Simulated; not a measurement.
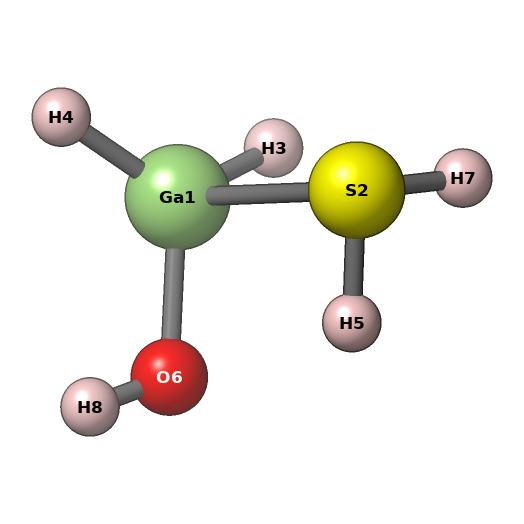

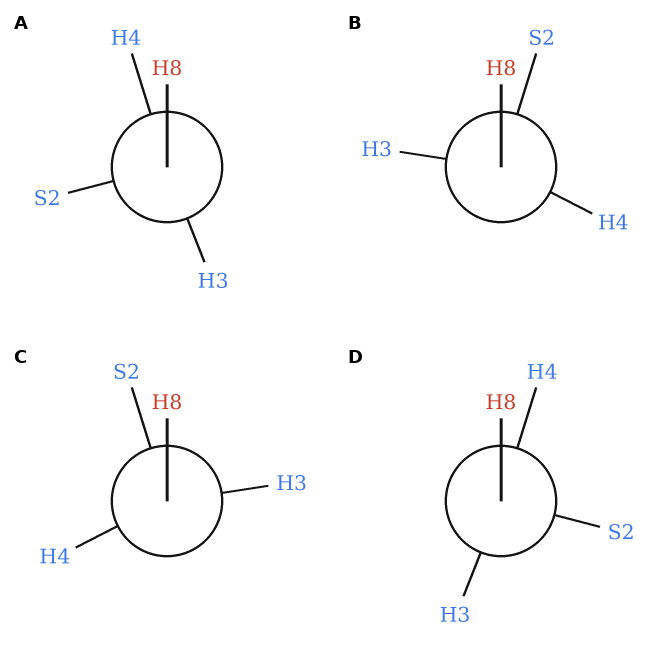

Distant atoms are faded towards the background colour. Bonds that would overlap in a projection are set slightly apart. The computed structure is the end point of a PBE0-D4/def2-TZVP optimisation.

### Which Newman projection shows the view along O6–Ga1, with O6 in front?

D. The torsion angle H8–O6–Ga1–S2 is 105°, anticlinal.

Run time: the PBE0-D4/def2-TZVP run behind this (8 atoms in its input) took 2.5 min of wall time on 4 threads of Intel Xeon at 2.5 GHz. The host was shared with other jobs. The program was a development build.
